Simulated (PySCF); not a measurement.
```xyz
12
charge 0, multiplicity 1
F     2.6091   -1.3969    1.0888
Si    2.3144   -0.2904   -0.0667
S     1.0291    1.2236    0.6710
C    -0.4852    0.2342    1.0061
Si   -1.6147    0.1502   -0.5099
H     3.5788    0.3971   -0.4328
H     1.7114   -1.0483   -1.1943
H    -0.9999    0.7504    1.8312
H    -0.2121   -0.7615    1.3884
H    -1.9904    1.5359   -0.9147
H    -0.9018   -0.5201   -1.6368
H    -2.8512   -0.6258   -0.1814
```

What structure does this define?

Formula CH7FSSi2. Its SMILES string is `F[SiH2]SC[SiH3]`. It has no ring. Among its groups: Si–H bond. The point group is C1. Coordination: 2 Si tetrahedral; 1 S bent; 1 C tetrahedral.

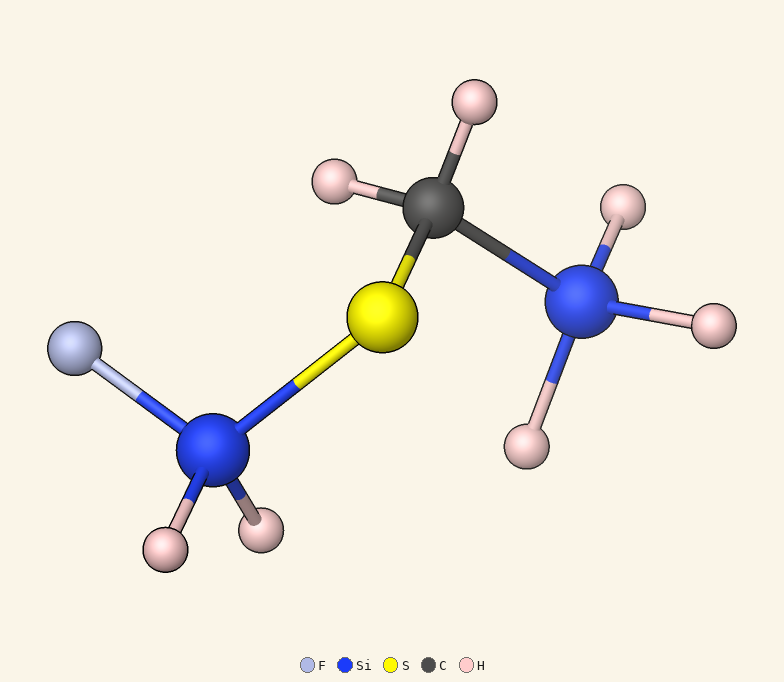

Simulated data, not a measurement (program: PySCF).

Cost: the PBE0/cc-pVDZ NMR shielding run behind this (12 atoms in its input) took 11 s of wall time on one thread of Arm Neoverse V1, with a peak memory of 0.65 GiB. The host was shared with other jobs.
